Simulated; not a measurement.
**GeH$_{3}$: molecular dynamics (part 1 of 3)**

GeH$_{3}$, multiplicity 2, computed with UKS PBE/def2-SVP.

It belongs to a series of runs on one base structure; here: dynamics from the start. Figures and captions count atoms from 1; the log counts them from 0 in places.

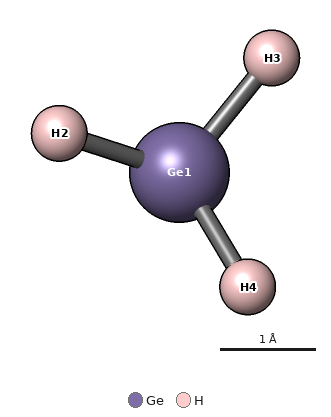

Figure 1. The input geometry (ball-and-stick view, seen at a tilt; atoms are numbered from 1 in the order of the input). Sticks mark near contacts. Bond lengths as drawn: Ge–H 1.56 Å.

Input file
```yaml
crystal:
  periodic: [false, false, false]
  atoms:
    - { symbol: Ge, position_ang: [0.220834, -0.129573, -0.256655] }
    - { symbol: H, position_ang: [1.06308, 0.111441, 1.029087] }
    - { symbol: H, position_ang: [-0.892153, -1.185577, 0.001607] }
    - { symbol: H, position_ang: [-0.391761, 1.203699, -0.774039] }
magnetization:
  spin_polarized: true
  initial_magnetization: 1
basis:
  gaussian: { orbitals: def2-SVP }
hamiltonian:
  xc: pbe
md:
  timestep: 0.5
  n_steps: 250
  ensemble: nvt_nose_hoover
  temperature: 300.0
  initial_velocities: maxwell_boltzmann
  seed: 594465
  nose_hoover: { tau: 50.0, chain_length: 5 }
```

Run on 1 thread of Intel Xeon (Sapphire Rapids), 64 GiB of memory available, shared host.

Run as:
```bash
dft run input.yaml --threads 1 --pin off --max-ram 2048MiB --backend cpu --events-out ev --progress --plain --runs-dir out
```

Log
```
Engine: dft, x86_64-unknown-linux-gnu
Functional definition: PBE
  parameter kappa = 0.804
  parameter beta = 0.06672455060314922
  exchange = pbe_x(kappa = kappa, mu = beta*pi^2/3)
  correlation = pbe_c(beta = beta)
525 factors; their error is unknown
mean field evaluation 1: about -56548.8862 eV, gradient 1.4e1 eV
mean field evaluation 2: about -56549.1175 eV, gradient 1.5e1 eV
mean field evaluation 4: about -56549.5637 eV, gradient 1.8e-1 eV
mean field evaluation 8: about -56549.5291 eV, gradient 5.7e-2 eV
mean field -56549.52911822 eV, -2078.1568644470 hartree, gradient 3.4e-5 eV, S^2 0.751449; 0 other end points of the search recorded, 0 dependent functions left out
the calculation of the forces begins
reference -56549.52914595 eV, -2078.1568654662 hartree; 18, 17 occupied and 29, 30 virtual orbitals, 525 factors
md step     0: t =     0.00 fs  T =   300.0 K  F+E_penalty+E_count = -56549.52911822 eV  E_kin = 0.077556 eV  conserved = -56549.45156222 eV  (23 SCF iters)
these checks for a lower state are left out or cut short: starts, cluster_reference, orbital_swaps, neighbouring_geometries, increment
525 factors; their error is unknown
mean field evaluation 16: about -56549.5610 eV, gradient 4.2e-1 eV
mean field -56549.52712690 eV, -2078.1567912675 hartree, gradient 1.7e-5 eV, S^2 0.751432; 0 other end points of the search recorded, 0 dependent functions left out
the calculation of the forces begins
reference -56549.52715462 eV, -2078.1567922861 hartree; 18, 17 occupied and 29, 30 virtual orbitals, 525 factors
md step     1: t =     0.50 fs  T =   292.4 K  F+E_penalty+E_count = -56549.52712690 eV  E_kin = 0.075601 eV  conserved = -56549.45152616 eV  (25 SCF iters)
[... from here on the SCF iterations and repeated set-up lines of each step are left out, up to the last step ...]
md step     2: t =     1.00 fs  T =   271.2 K  F+E_penalty+E_count = -56549.52157415 eV  E_kin = 0.070109 eV  conserved = -56549.45146539 eV  (25 SCF iters)
md step     3: t =     1.50 fs  T =   239.7 K  F+E_penalty+E_count = -56549.51335823 eV  E_kin = 0.061970 eV  conserved = -56549.45139101 eV  (25 SCF iters)
md step     4: t =     2.00 fs  T =   202.3 K  F+E_penalty+E_count = -56549.50360904 eV  E_kin = 0.052300 eV  conserved = -56549.45131465 eV  (25 SCF iters)
md step     5: t =     2.50 fs  T =   163.6 K  F+E_penalty+E_count = -56549.49351748 eV  E_kin = 0.042287 eV  conserved = -56549.45124317 eV  (24 SCF iters)
md step     6: t =     3.00 fs  T =   127.8 K  F+E_penalty+E_count = -56549.48420183 eV  E_kin = 0.033038 eV  conserved = -56549.45118398 eV  (25 SCF iters)
md step     7: t =     3.50 fs  T =    98.6 K  F+E_penalty+E_count = -56549.47659813 eV  E_kin = 0.025488 eV  conserved = -56549.45114089 eV  (22 SCF iters)
md step     8: t =     4.00 fs  T =    78.6 K  F+E_penalty+E_count = -56549.47139068 eV  E_kin = 0.020315 eV  conserved = -56549.45111649 eV  (22 SCF iters)
md step     9: t =     4.50 fs  T =    69.3 K  F+E_penalty+E_count = -56549.46896917 eV  E_kin = 0.017910 eV  conserved = -56549.45111173 eV  (19 SCF iters)
md step    10: t =     5.00 fs  T =    71.0 K  F+E_penalty+E_count = -56549.46941223 eV  E_kin = 0.018353 eV  conserved = -56549.45112622 eV  (19 SCF iters)
md step    11: t =     5.50 fs  T =    82.9 K  F+E_penalty+E_count = -56549.47249175 eV  E_kin = 0.021419 eV  conserved = -56549.45115854 eV  (19 SCF iters)
md step    12: t =     6.00 fs  T =   102.9 K  F+E_penalty+E_count = -56549.47769601 eV  E_kin = 0.026601 eV  conserved = -56549.45120624 eV  (22 SCF iters)
md step    13: t =     6.50 fs  T =   128.2 K  F+E_penalty+E_count = -56549.48426992 eV  E_kin = 0.033152 eV  conserved = -56549.45126552 eV  (24 SCF iters)
md step    14: t =     7.00 fs  T =   155.3 K  F+E_penalty+E_count = -56549.49127530 eV  E_kin = 0.040139 eV  conserved = -56549.45133217 eV  (25 SCF iters)
md step    15: t =     7.50 fs  T =   180.0 K  F+E_penalty+E_count = -56549.49766891 eV  E_kin = 0.046527 eV  conserved = -56549.45139896 eV  (24 SCF iters)
md step    16: t =     8.00 fs  T =   198.4 K  F+E_penalty+E_count = -56549.50241059 eV  E_kin = 0.051282 eV  conserved = -56549.45145930 eV  (23 SCF iters)
md step    17: t =     8.50 fs  T =   206.9 K  F+E_penalty+E_count = -56549.50458726 eV  E_kin = 0.053497 eV  conserved = -56549.45150324 eV  (23 SCF iters)
md step    18: t =     9.00 fs  T =   203.2 K  F+E_penalty+E_count = -56549.50356102 eV  E_kin = 0.052540 eV  conserved = -56549.45152099 eV  (23 SCF iters)
md step    19: t =     9.50 fs  T =   186.4 K  F+E_penalty+E_count = -56549.49911626 eV  E_kin = 0.048196 eV  conserved = -56549.45150532 eV  (24 SCF iters)
md step    20: t =    10.00 fs  T =   157.8 K  F+E_penalty+E_count = -56549.49157438 eV  E_kin = 0.040787 eV  conserved = -56549.45145223 eV  (23 SCF iters)
md step    21: t =    10.50 fs  T =   120.7 K  F+E_penalty+E_count = -56549.48184146 eV  E_kin = 0.031209 eV  conserved = -56549.45136532 eV  (23 SCF iters)
md step    22: t =    11.00 fs  T =    80.7 K  F+E_penalty+E_count = -56549.47134223 eV  E_kin = 0.020870 eV  conserved = -56549.45125708 eV  (24 SCF iters)
md step    23: t =    11.50 fs  T =    44.4 K  F+E_penalty+E_count = -56549.46181897 eV  E_kin = 0.011491 eV  conserved = -56549.45114773 eV  (25 SCF iters)
md step    24: t =    12.00 fs  T =    18.5 K  F+E_penalty+E_count = -56549.45501168 eV  E_kin = 0.004788 eV  conserved = -56549.45106163 eV  (22 SCF iters)
md step    25: t =    12.50 fs  T =     8.2 K  F+E_penalty+E_count = -56549.45228258 eV  E_kin = 0.002109 eV  conserved = -56549.45102009 eV  (18 SCF iters)
md step    26: t =    13.00 fs  T =    15.9 K  F+E_penalty+E_count = -56549.45428956 eV  E_kin = 0.004111 eV  conserved = -56549.45103441 eV  (19 SCF iters)
md step    27: t =    13.50 fs  T =    41.0 K  F+E_penalty+E_count = -56549.46081285 eV  E_kin = 0.010588 eV  conserved = -56549.45110176 eV  (19 SCF iters)
md step    28: t =    14.00 fs  T =    79.4 K  F+E_penalty+E_count = -56549.47079645 eV  E_kin = 0.020516 eV  conserved = -56549.45120600 eV  (25 SCF iters)
md step    29: t =    14.50 fs  T =   124.9 K  F+E_penalty+E_count = -56549.48259198 eV  E_kin = 0.032280 eV  conserved = -56549.45132310 eV  (25 SCF iters)
md step    30: t =    15.00 fs  T =   170.3 K  F+E_penalty+E_count = -56549.49432512 eV  E_kin = 0.044037 eV  conserved = -56549.45142869 eV  (24 SCF iters)
md step    31: t =    15.50 fs  T =   209.2 K  F+E_penalty+E_count = -56549.50427403 eV  E_kin = 0.054081 eV  conserved = -56549.45150431 eV  (23 SCF iters)
md step    32: t =    16.00 fs  T =   236.5 K  F+E_penalty+E_count = -56549.51116300 eV  E_kin = 0.061139 eV  conserved = -56549.45154043 eV  (24 SCF iters)
md step    33: t =    16.50 fs  T =   249.6 K  F+E_penalty+E_count = -56549.51432135 eV  E_kin = 0.064527 eV  conserved = -56549.45153704 eV  (23 SCF iters)
md step    34: t =    17.00 fs  T =   248.3 K  F+E_penalty+E_count = -56549.51370197 eV  E_kin = 0.064180 eV  conserved = -56549.45150008 eV  (25 SCF iters)
md step    35: t =    17.50 fs  T =   234.3 K  F+E_penalty+E_count = -56549.50979562 eV  E_kin = 0.060564 eV  conserved = -56549.45143979 eV  (25 SCF iters)
md step    36: t =    18.00 fs  T =   211.0 K  F+E_penalty+E_count = -56549.50348051 eV  E_kin = 0.054538 eV  conserved = -56549.45136693 eV  (25 SCF iters)
md step    37: t =    18.50 fs  T =   182.5 K  F+E_penalty+E_count = -56549.49585343 eV  E_kin = 0.047180 eV  conserved = -56549.45129271 eV  (25 SCF iters)
md step    38: t =    19.00 fs  T =   153.3 K  F+E_penalty+E_count = -56549.48806416 eV  E_kin = 0.039630 eV  conserved = -56549.45122398 eV  (25 SCF iters)
md step    39: t =    19.50 fs  T =   127.5 K  F+E_penalty+E_count = -56549.48118419 eV  E_kin = 0.032952 eV  conserved = -56549.45116795 eV  (25 SCF iters)
md step    40: t =    20.00 fs  T =   108.4 K  F+E_penalty+E_count = -56549.47609909 eV  E_kin = 0.028034 eV  conserved = -56549.45112833 eV  (25 SCF iters)
md step    41: t =    20.50 fs  T =    98.7 K  F+E_penalty+E_count = -56549.47343995 eV  E_kin = 0.025510 eV  conserved = -56549.45110763 eV  (19 SCF iters)
md step    42: t =    21.00 fs  T =    99.5 K  F+E_penalty+E_count = -56549.47354149 eV  E_kin = 0.025727 eV  conserved = -56549.45110666 eV  (18 SCF iters)
md step    43: t =    21.50 fs  T =   111.1 K  F+E_penalty+E_count = -56549.47642620 eV  E_kin = 0.028719 eV  conserved = -56549.45112492 eV  (22 SCF iters)
md step    44: t =    22.00 fs  T =   132.4 K  F+E_penalty+E_count = -56549.48180873 eV  E_kin = 0.034215 eV  conserved = -56549.45116102 eV  (22 SCF iters)
md step    45: t =    22.50 fs  T =   161.1 K  F+E_penalty+E_count = -56549.48911738 eV  E_kin = 0.041658 eV  conserved = -56549.45121251 eV  (25 SCF iters)
md step    46: t =    23.00 fs  T =   194.3 K  F+E_penalty+E_count = -56549.49753344 eV  E_kin = 0.050240 eV  conserved = -56549.45127633 eV  (25 SCF iters)
md step    47: t =    23.50 fs  T =   228.1 K  F+E_penalty+E_count = -56549.50604763 eV  E_kin = 0.058961 eV  conserved = -56549.45134756 eV  (24 SCF iters)
md step    48: t =    24.00 fs  T =   258.0 K  F+E_penalty+E_count = -56549.51354061 eV  E_kin = 0.066707 eV  conserved = -56549.45141870 eV  (24 SCF iters)
md step    49: t =    24.50 fs  T =   279.9 K  F+E_penalty+E_count = -56549.51889610 eV  E_kin = 0.072361 eV  conserved = -56549.45148269 eV  (24 SCF iters)
md step    50: t =    25.00 fs  T =   289.9 K  F+E_penalty+E_count = -56549.52113667 eV  E_kin = 0.074943 eV  conserved = -56549.45152828 eV  (23 SCF iters)
md step    51: t =    25.50 fs  T =   285.4 K  F+E_penalty+E_count = -56549.51959141 eV  E_kin = 0.073775 eV  conserved = -56549.45154421 eV  (24 SCF iters)
md step    52: t =    26.00 fs  T =   265.6 K  F+E_penalty+E_count = -56549.51406591 eV  E_kin = 0.068651 eV  conserved = -56549.45152187 eV  (24 SCF iters)
md step    53: t =    26.50 fs  T =   232.0 K  F+E_penalty+E_count = -56549.50497727 eV  E_kin = 0.059972 eV  conserved = -56549.45145699 eV  (23 SCF iters)
md step    54: t =    27.00 fs  T =   188.8 K  F+E_penalty+E_count = -56549.49340714 eV  E_kin = 0.048801 eV  conserved = -56549.45135449 eV  (23 SCF iters)
md step    55: t =    27.50 fs  T =   142.2 K  F+E_penalty+E_count = -56549.48101547 eV  E_kin = 0.036771 eV  conserved = -56549.45123000 eV  (23 SCF iters)
md step    56: t =    28.00 fs  T =   100.0 K  F+E_penalty+E_count = -56549.46978931 eV  E_kin = 0.025844 eV  conserved = -56549.45110867 eV  (23 SCF iters)
md step    57: t =    28.50 fs  T =    69.3 K  F+E_penalty+E_count = -56549.46165004 eV  E_kin = 0.017921 eV  conserved = -56549.45101943 eV  (22 SCF iters)
md step    58: t =    29.00 fs  T =    55.7 K  F+E_penalty+E_count = -56549.45800819 eV  E_kin = 0.014410 eV  conserved = -56549.45098594 eV  (22 SCF iters)
md step    59: t =    29.50 fs  T =    61.4 K  F+E_penalty+E_count = -56549.45940022 eV  E_kin = 0.015864 eV  conserved = -56549.45101802 eV  (22 SCF iters)
md step    60: t =    30.00 fs  T =    84.4 K  F+E_penalty+E_count = -56549.46533470 eV  E_kin = 0.021830 eV  conserved = -56549.45110768 eV  (22 SCF iters)
md step    61: t =    30.50 fs  T =   119.7 K  F+E_penalty+E_count = -56549.47440849 eV  E_kin = 0.030954 eV  conserved = -56549.45123173 eV  (25 SCF iters)
md step    62: t =    31.00 fs  T =   159.8 K  F+E_penalty+E_count = -56549.48465508 eV  E_kin = 0.041317 eV  conserved = -56549.45135969 eV  (25 SCF iters)
md step    63: t =    31.50 fs  T =   196.8 K  F+E_penalty+E_count = -56549.49400807 eV  E_kin = 0.050882 eV  conserved = -56549.45146404 eV  (23 SCF iters)
md step    64: t =    32.00 fs  T =   224.1 K  F+E_penalty+E_count = -56549.50073467 eV  E_kin = 0.057927 eV  conserved = -56549.45152604 eV  (24 SCF iters)
md step    65: t =    32.50 fs  T =   237.3 K  F+E_penalty+E_count = -56549.50373463 eV  E_kin = 0.061336 eV  conserved = -56549.45153946 eV  (24 SCF iters)
md step    66: t =    33.00 fs  T =   234.9 K  F+E_penalty+E_count = -56549.50265668 eV  E_kin = 0.060726 eV  conserved = -56549.45150842 eV  (24 SCF iters)
md step    67: t =    33.50 fs  T =   218.2 K  F+E_penalty+E_count = -56549.49785172 eV  E_kin = 0.056410 eV  conserved = -56549.45144434 eV  (24 SCF iters)
md step    68: t =    34.00 fs  T =   190.5 K  F+E_penalty+E_count = -56549.49021206 eV  E_kin = 0.049242 eV  conserved = -56549.45136104 eV  (23 SCF iters)
md step    69: t =    34.50 fs  T =   156.3 K  F+E_penalty+E_count = -56549.48095946 eV  E_kin = 0.040413 eV  conserved = -56549.45127247 eV  (25 SCF iters)
md step    70: t =    35.00 fs  T =   120.8 K  F+E_penalty+E_count = -56549.47142979 eV  E_kin = 0.031237 eV  conserved = -56549.45119129 eV  (25 SCF iters)
md step    71: t =    35.50 fs  T =    88.8 K  F+E_penalty+E_count = -56549.46288373 eV  E_kin = 0.022969 eV  conserved = -56549.45112409 eV  (25 SCF iters)
md step    72: t =    36.00 fs  T =    64.5 K  F+E_penalty+E_count = -56549.45637309 eV  E_kin = 0.016663 eV  conserved = -56549.45107692 eV  (22 SCF iters)
md step    73: t =    36.50 fs  T =    50.6 K  F+E_penalty+E_count = -56549.45264814 eV  E_kin = 0.013084 eV  conserved = -56549.45105246 eV  (19 SCF iters)
md step    74: t =    37.00 fs  T =    49.0 K  F+E_penalty+E_count = -56549.45211300 eV  E_kin = 0.012659 eV  conserved = -56549.45105007 eV  (19 SCF iters)
md step    75: t =    37.50 fs  T =    59.8 K  F+E_penalty+E_count = -56549.45481916 eV  E_kin = 0.015468 eV  conserved = -56549.45106872 eV  (19 SCF iters)
md step    76: t =    38.00 fs  T =    82.2 K  F+E_penalty+E_count = -56549.46048065 eV  E_kin = 0.021254 eV  conserved = -56549.45110613 eV  (22 SCF iters)
md step    77: t =    38.50 fs  T =   113.9 K  F+E_penalty+E_count = -56549.46850761 eV  E_kin = 0.029456 eV  conserved = -56549.45115922 eV  (25 SCF iters)
md step    78: t =    39.00 fs  T =   151.8 K  F+E_penalty+E_count = -56549.47805269 eV  E_kin = 0.039252 eV  conserved = -56549.45122495 eV  (25 SCF iters)
md step    79: t =    39.50 fs  T =   191.9 K  F+E_penalty+E_count = -56549.48806822 eV  E_kin = 0.049610 eV  conserved = -56549.45129848 eV  (24 SCF iters)
md step    80: t =    40.00 fs  T =   229.6 K  F+E_penalty+E_count = -56549.49738269 eV  E_kin = 0.059368 eV  conserved = -56549.45137291 eV  (24 SCF iters)
md step    81: t =    40.50 fs  T =   260.5 K  F+E_penalty+E_count = -56549.50480667 eV  E_kin = 0.067332 eV  conserved = -56549.45144160 eV  (23 SCF iters)
md step    82: t =    41.00 fs  T =   280.1 K  F+E_penalty+E_count = -56549.50926310 eV  E_kin = 0.072414 eV  conserved = -56549.45149315 eV  (23 SCF iters)
md step    83: t =    41.50 fs  T =   285.5 K  F+E_penalty+E_count = -56549.50995705 eV  E_kin = 0.073799 eV  conserved = -56549.45151618 eV  (23 SCF iters)
md step    84: t =    42.00 fs  T =   275.1 K  F+E_penalty+E_count = -56549.50655526 eV  E_kin = 0.071127 eV  conserved = -56549.45150035 eV  (25 SCF iters)
md step    85: t =    42.50 fs  T =   250.1 K  F+E_penalty+E_count = -56549.49934469 eV  E_kin = 0.064651 eV  conserved = -56549.45143984 eV  (24 SCF iters)
md step    86: t =    43.00 fs  T =   214.0 K  F+E_penalty+E_count = -56549.48931432 eV  E_kin = 0.055324 eV  conserved = -56549.45133785 eV  (24 SCF iters)
md step    87: t =    43.50 fs  T =   173.1 K  F+E_penalty+E_count = -56549.47809791 eV  E_kin = 0.044745 eV  conserved = -56549.45120896 eV  (23 SCF iters)
md step    88: t =    44.00 fs  T =   135.1 K  F+E_penalty+E_count = -56549.46773914 eV  E_kin = 0.034926 eV  conserved = -56549.45107898 eV  (24 SCF iters)
md step    89: t =    44.50 fs  T =   107.9 K  F+E_penalty+E_count = -56549.46029007 eV  E_kin = 0.027906 eV  conserved = -56549.45097910 eV  (25 SCF iters)
md step    90: t =    45.00 fs  T =    97.8 K  F+E_penalty+E_count = -56549.45732993 eV  E_kin = 0.025273 eV  conserved = -56549.45093635 eV  (22 SCF iters)
md step    91: t =    45.50 fs  T =   107.3 K  F+E_penalty+E_count = -56549.45954753 eV  E_kin = 0.027751 eV  conserved = -56549.45096366 eV  (22 SCF iters)
md step    92: t =    46.00 fs  T =   135.4 K  F+E_penalty+E_count = -56549.46653529 eV  E_kin = 0.034996 eV  conserved = -56549.45105455 eV  (25 SCF iters)
md step    93: t =    46.50 fs  T =   176.6 K  F+E_penalty+E_count = -56549.47687669 eV  E_kin = 0.045661 eV  conserved = -56549.45118507 eV  (24 SCF iters)
md step    94: t =    47.00 fs  T =   223.3 K  F+E_penalty+E_count = -56549.48850015 eV  E_kin = 0.057737 eV  conserved = -56549.45132224 eV  (23 SCF iters)
md step    95: t =    47.50 fs  T =   267.0 K  F+E_penalty+E_count = -56549.49917726 eV  E_kin = 0.069033 eV  conserved = -56549.45143540 eV  (24 SCF iters)
md step    96: t =    48.00 fs  T =   300.3 K  F+E_penalty+E_count = -56549.50700349 eV  E_kin = 0.077645 eV  conserved = -56549.45150335 eV  (24 SCF iters)
md step    97: t =    48.50 fs  T =   318.4 K  F+E_penalty+E_count = -56549.51073819 eV  E_kin = 0.082301 eV  conserved = -56549.45151870 eV  (24 SCF iters)
md step    98: t =    49.00 fs  T =   319.2 K  F+E_penalty+E_count = -56549.50994463 eV  E_kin = 0.082510 eV  conserved = -56549.45148591 eV  (24 SCF iters)
md step    99: t =    49.50 fs  T =   303.8 K  F+E_penalty+E_count = -56549.50494593 eV  E_kin = 0.078534 eV  conserved = -56549.45141703 eV  (24 SCF iters)
md step   100: t =    50.00 fs  T =   275.5 K  F+E_penalty+E_count = -56549.49665442 eV  E_kin = 0.071224 eV  conserved = -56549.45132772 eV  (25 SCF iters)
md step   101: t =    50.50 fs  T =   239.1 K  F+E_penalty+E_count = -56549.48634106 eV  E_kin = 0.061802 eV  conserved = -56549.45123409 eV  (25 SCF iters)
md step   102: t =    51.00 fs  T =   199.7 K  F+E_penalty+E_count = -56549.47539901 eV  E_kin = 0.051635 eV  conserved = -56549.45114666 eV  (25 SCF iters)
md step   103: t =    51.50 fs  T =   162.6 K  F+E_penalty+E_count = -56549.46515245 eV  E_kin = 0.042034 eV  conserved = -56549.45107515 eV  (25 SCF iters)
md step   104: t =    52.00 fs  T =   132.0 K  F+E_penalty+E_count = -56549.45670983 eV  E_kin = 0.034116 eV  conserved = -56549.45102398 eV  (25 SCF iters)
md step   105: t =    52.50 fs  T =   111.1 K  F+E_penalty+E_count = -56549.45088139 eV  E_kin = 0.028713 eV  conserved = -56549.45099456 eV  (25 SCF iters)
md step   106: t =    53.00 fs  T =   101.9 K  F+E_penalty+E_count = -56549.44814470 eV  E_kin = 0.026337 eV  conserved = -56549.45098631 eV  (23 SCF iters)
md step   107: t =    53.50 fs  T =   105.1 K  F+E_penalty+E_count = -56549.44864605 eV  E_kin = 0.027175 eV  conserved = -56549.45099748 eV  (23 SCF iters)
md step   108: t =    54.00 fs  T =   120.3 K  F+E_penalty+E_count = -56549.45222279 eV  E_kin = 0.031110 eV  conserved = -56549.45102522 eV  (25 SCF iters)
md step   109: t =    54.50 fs  T =   146.0 K  F+E_penalty+E_count = -56549.45843713 eV  E_kin = 0.037743 eV  conserved = -56549.45106776 eV  (25 SCF iters)
md step   110: t =    55.00 fs  T =   179.6 K  F+E_penalty+E_count = -56549.46660873 eV  E_kin = 0.046432 eV  conserved = -56549.45112306 eV  (25 SCF iters)
md step   111: t =    55.50 fs  T =   217.8 K  F+E_penalty+E_count = -56549.47584961 eV  E_kin = 0.056314 eV  conserved = -56549.45118815 eV  (24 SCF iters)
md step   112: t =    56.00 fs  T =   256.7 K  F+E_penalty+E_count = -56549.48510818 eV  E_kin = 0.066351 eV  conserved = -56549.45126005 eV  (24 SCF iters)
md step   113: t =    56.50 fs  T =   291.6 K  F+E_penalty+E_count = -56549.49322715 eV  E_kin = 0.075389 eV  conserved = -56549.45133241 eV  (24 SCF iters)
md step   114: t =    57.00 fs  T =   318.1 K  F+E_penalty+E_count = -56549.49903936 eV  E_kin = 0.082242 eV  conserved = -56549.45139860 eV  (24 SCF iters)
md step   115: t =    57.50 fs  T =   332.0 K  F+E_penalty+E_count = -56549.50149648 eV  E_kin = 0.085837 eV  conserved = -56549.45144687 eV  (23 SCF iters)
md step   116: t =    58.00 fs  T =   330.3 K  F+E_penalty+E_count = -56549.49984671 eV  E_kin = 0.085383 eV  conserved = -56549.45146443 eV  (24 SCF iters)
md step   117: t =    58.50 fs  T =   311.7 K  F+E_penalty+E_count = -56549.49383306 eV  E_kin = 0.080573 eV  conserved = -56549.45143985 eV  (23 SCF iters)
md step   118: t =    59.00 fs  T =   277.6 K  F+E_penalty+E_count = -56549.48387195 eV  E_kin = 0.071773 eV  conserved = -56549.45136635 eV  (25 SCF iters)
md step   119: t =    59.50 fs  T =   232.5 K  F+E_penalty+E_count = -56549.47114890 eV  E_kin = 0.060115 eV  conserved = -56549.45124761 eV  (25 SCF iters)
md step   120: t =    60.00 fs  T =   183.5 K  F+E_penalty+E_count = -56549.45755445 eV  E_kin = 0.047445 eV  conserved = -56549.45110071 eV  (25 SCF iters)
md step   121: t =    60.50 fs  T =   139.5 K  F+E_penalty+E_count = -56549.44541193 eV  E_kin = 0.036057 eV  conserved = -56549.45095562 eV  (25 SCF iters)
md step   122: t =    61.00 fs  T =   109.2 K  F+E_penalty+E_count = -56549.43701033 eV  E_kin = 0.028237 eV  conserved = -56549.45084886 eV  (25 SCF iters)
```

The PBE/def2-SVP dynamics run behind this (4 atoms in its input) took 2.6 min (wall time) on one thread of Intel Xeon Platinum 8488C (Sapphire Rapids). The machine was shared with other jobs. The program was a development build.
